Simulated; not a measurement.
**MgNH2 (SMILES [NH2][Mg]) at UPBE/STO-3G**

What is the electronic atomisation energy of MgNH2 at UPBE/STO-3G? 

The calculation is run with an electronic-structure code.

43 further runs of the same task are left out: 3 that didn't finish, 40 set aside as unsound or not needed.

### Step 1. The structure to begin with

The species is MgNH2 (4 atoms), meant as a doublet with charge 0. SMILES: `[NH2][Mg]`. The shape is that of a PBE0-D4/def2-TZVP optimisation.

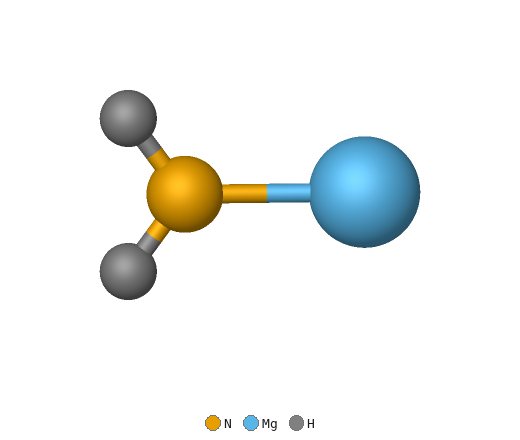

Viewed from a chosen angle; nitrogen amber, magnesium blue, hydrogen grey.

### Step 2. The energy at UPBE/STO-3G

File molecule.yaml:

```yaml
crystal:
  periodic: [false, false, false]
  atoms:
    - {symbol: N, position_ang: [-0.135800, -0.005100, -0.096000]}
    - {symbol: Mg, position_ang: [1.484600, -0.114400, 0.885900]}
    - {symbol: H, position_ang: [-0.988500, -0.510500, 0.099100]}
    - {symbol: H, position_ang: [-0.304600, 0.569700, -0.909400]}
basis:
  gaussian:
    orbitals: STO-3G
magnetization:
  spin_polarized: true
  initial_magnetization: 1
hamiltonian:
  xc: pbe
accuracy: high
```

Launch:

```sh
$ dft run molecule.yaml --threads 1 --pin off --max-ram 2610MiB --events-out events.jsonl --progress --plain --runs-dir runs
```

Standard output:

```text
Warning: RAYON_NUM_THREADS=1 ignored (pool sized by the plan → 1); use --threads N
Functional definition: PBE
  name "PBE"
  parameter kappa = 0.804
  parameter beta = 0.06672455060314922
  exchange = pbe_x(kappa = kappa, mu = beta*pi^2/3)
  correlation = pbe_c(beta = beta)
265 factors; integrals over basis functions are off by at most 5.7e-8 eV
mean field evaluation 1: about -6867.2396 eV, gradient 2.1e1 eV
mean field evaluation 2: about -6838.8512 eV, gradient 6.5e1 eV
mean field evaluation 4: about -6870.3017 eV, gradient 8.8e-1 eV
mean field evaluation 8: about -6870.2838 eV, gradient 3.0e-3 eV
mean field evaluation 16: about -6870.2838 eV, gradient 4.6e-8 eV
mean field -6870.28380905 eV, -252.4782731371 hartree, gradient 7.2e-8 eV, S^2 0.750907; 1 other end points of the search recorded, 0 dependent functions left out
reference -6870.28381104 eV, -252.4782732102 hartree; 11, 10 occupied and 5, 6 virtual orbitals, 265 factors
Total energy: -6870.28381104 eV, -252.4782732102 hartree
```

Run time: 1.4 s. Hardware: 1 thread of Arm Neoverse V1, shared host; peak memory 0.12 GiB.

### Step 3. The H atom, same level

File molecule.yaml:

```yaml
crystal:
  periodic: [false, false, false]
  atoms:
    - {symbol: H, position_ang: [0.000000, 0.000000, 0.000000]}
basis:
  gaussian:
    orbitals: STO-3G
magnetization:
  spin_polarized: true
  initial_magnetization: 1
hamiltonian:
  xc: {name: PBE}
accuracy: high
```

Run the same way, it converges to -0.46438 Eh (log not shown).

### Step 4. The Mg atom, same level

File job.yaml:

```yaml
crystal:
  periodic: [false, false, false]
  atoms:
    - {symbol: Mg, position_ang: [0.000000, 0.000000, 0.000000]}
basis:
  gaussian: {orbitals: STO-3G}
hamiltonian: {xc: {name: PBE}}
accuracy: high
```

Run the same way, it converges to -197.31735 Eh (log not shown).

### Step 5. The N atom

File input.yaml:

```yaml
crystal:
  periodic: [false, false, false]
  atoms:
    - {symbol: "N", position_ang: [0.000000, 0.000000, 0.000000]}
basis:
  gaussian:
    orbitals: STO-3G
total_charge: 0
magnetization:
  spin_polarized: true
  initial_magnetization: 3
hamiltonian:
  xc: pbe
accuracy: high
```

Run the same way, it converges to -53.81470 Eh (log not shown).

### Step 6. Results

Level: UPBE/STO-3G.

| quantity | value |
| --- | --- |
| molecule: total energy | -252.47827 Eh |
| molecule: ⟨S²⟩ | 0.751 |
| H atom: total energy | -0.46438 Eh |
| H atom: ⟨S²⟩ | 0.750 |
| Mg atom: total energy | -197.31735 Eh |
| N atom: total energy | -53.81470 Eh |
| N atom: ⟨S²⟩ | 3.750 |
| electronic atomisation energy | 11.360 eV |

Taking the molecule apart into free atoms costs 11.36 eV (262 kcal/mol), before zero-point energy and without spin-orbit coupling. In a minimal basis such a difference can be off by several eV, whatever the method.
